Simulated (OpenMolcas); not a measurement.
# X3LYP/pcseg-2 run of [HS2O2]− (SMILES O=[SH](=O)[S-])

Aim: the vertical singlet–triplet gap of [HS2O2]− at X3LYP/pcseg-2, from 2 runs. 

The results are computed with OpenMolcas 26.06.

4 further runs of the same task are left out: 1 that didn't finish, 3 set aside as unsound or not needed.

## Step 1: Starting point

The species is [HS2O2]− (5 atoms), meant as a singlet with charge -1. SMILES: `O=[SH](=O)[S-]`. The shape is that of a GFN2-xTB optimisation.

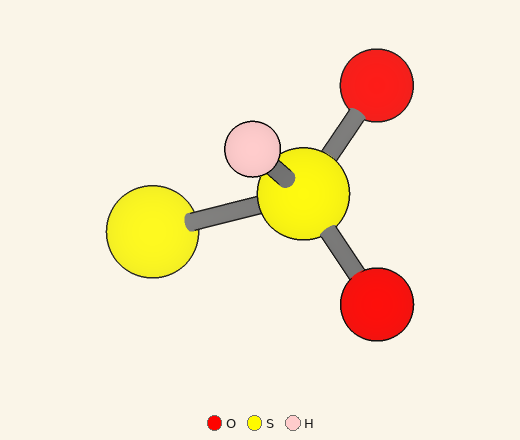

Viewed from a chosen angle; oxygen red, sulfur yellow, hydrogen pink.

## Step 2: The energy at X3LYP/pcseg-2

run.input reads:

```
* HO2S2 Kohn-Sham DFT
>>> EXPORT MOLCAS_PRINT=2

&GATEWAY
  BasLib
  $CurrDir
  Coord
  5
  angstrom
  O        0.161440      -1.047240       1.089440
  S        0.051440      -0.105630      -0.013650
  O        0.847130      -0.418480      -1.190170
  S       -1.765530       0.499090      -0.393970
  H        0.705520       1.072270       0.508360
  Basis
  pcseg-2
  Group
  Full

&SEWARD

&SCF
  Charge
  -1
  KSDFT
  HYB_GGA_XC_X3LYP
  PrOrbitals
  1 1
```

The basis set pcseg-2 is read from a file made from the Basis Set Exchange's data (not shown).

On the command line:

```bash
export MOLCAS_MEM=1860
pymolcas run.input > run.log
```

The program printed:

```text
--- Start Module: gateway ---
[...]
--- Stop Module: gateway /rc=_RC_ALL_IS_WELL_ ---
--- Start Module: seward ---
[...]
      Basis functions          142
--- Stop Module: seward /rc=_RC_ALL_IS_WELL_ ---
[...]
--- Start Module: scf ---
[...]
       Convergence after  17 Iterations
[...]
::    Total KS-DFT energy                            -947.4763107826
[...]
      Total spin, S                                     0.0000000000
[...]
      Total electronic charge=   50.000000
      Total            charge=   -1.000000
[...]
      Dipole Moment (debye):
      Origin of the operator (angstrom)=   -0.3916   -0.1009   -0.1458
                   X=  4.9928E-01               Y=  1.3402E+00               Z=  5.1952E-01           Total=  1.5217E+00
      Center of Charge (angstrom)
[...]
--- Stop Module: scf /rc=_RC_ALL_IS_WELL_ ---
[...]
```

Wall time 59 s (1 thread of Intel Xeon Platinum 8259CL at 2.50GHz (Skylake/Cascade Lake), shared host); peak memory 1.1 GiB.

## Step 3: The triplet at the same level

run.inp reads:

```
* HO2S2 Kohn-Sham DFT
&GATEWAY
BasLib=$CurrDir
Coord
5
angstrom
O        0.161440      -1.047240       1.089440
S        0.051440      -0.105630      -0.013650
O        0.847130      -0.418480      -1.190170
S       -1.765530       0.499090      -0.393970
H        0.705520       1.072270       0.508360
Basis=pcseg-2
Group=Full
&SEWARD
&SCF
UHF
Charge=-1
Spin=3
KSDFT=HYB_GGA_XC_X3LYP
PrOrbitals=1 1
```

The basis set pcseg-2 is read from a file made from the Basis Set Exchange's data (not shown).

On the command line:

```bash
export MOLCAS_MEM=1860
pymolcas run.inp > run.log
```

The program printed:

```text
--- Start Module: gateway ---
[...]
--- Stop Module: gateway /rc=_RC_ALL_IS_WELL_ ---
--- Start Module: seward ---
[...]
      Basis functions          142
--- Stop Module: seward /rc=_RC_ALL_IS_WELL_ ---
[...]
--- Start Module: scf ---
[...]
       Convergence after  23 Iterations
[...]
::    Total KS-DFT energy                            -947.3108019253
[...]
      Total spin, S                                     1.0023581551
[...]
      Total electronic charge=   50.000000
      Total            charge=   -1.000000
[...]
      Dipole Moment (debye):
      Origin of the operator (angstrom)=   -0.3916   -0.1009   -0.1458
                   X= -1.6268E+00               Y= -3.0100E-01               Z= -5.7333E-01           Total=  1.7509E+00
      Center of Charge (angstrom)
[...]
--- Stop Module: scf /rc=_RC_ALL_IS_WELL_ ---
[...]
```

Wall time 84 s (1 thread of Intel Xeon Platinum 8259CL at 2.50GHz (Skylake/Cascade Lake), shared host); peak memory 1.1 GiB.

## Step 4: What came out

At X3LYP/pcseg-2:

| quantity | value |
| --- | --- |
| singlet: total energy | -947.47631 Eh |
| singlet: HOMO energy | -1.57 eV |
| singlet: LUMO energy | 4.16 eV |
| singlet: HOMO–LUMO gap (to an unbound level, set by the basis) | 5.73 eV |
| triplet: total energy | -947.31080 Eh |
| triplet: HOMO energy (highest over α and β) | 2.63 eV |
| triplet: ⟨S²⟩ | 2.007 |
| vertical energy of the triplet above the singlet | 4.504 eV |

At this shape the triplet lies 4.50 eV (435 kJ/mol) above the singlet. For an anion a state so high probably lies above electron detachment. The HOMO (triplet) lies at positive energy, 2.63 eV; only total energies tell whether the electron is bound.
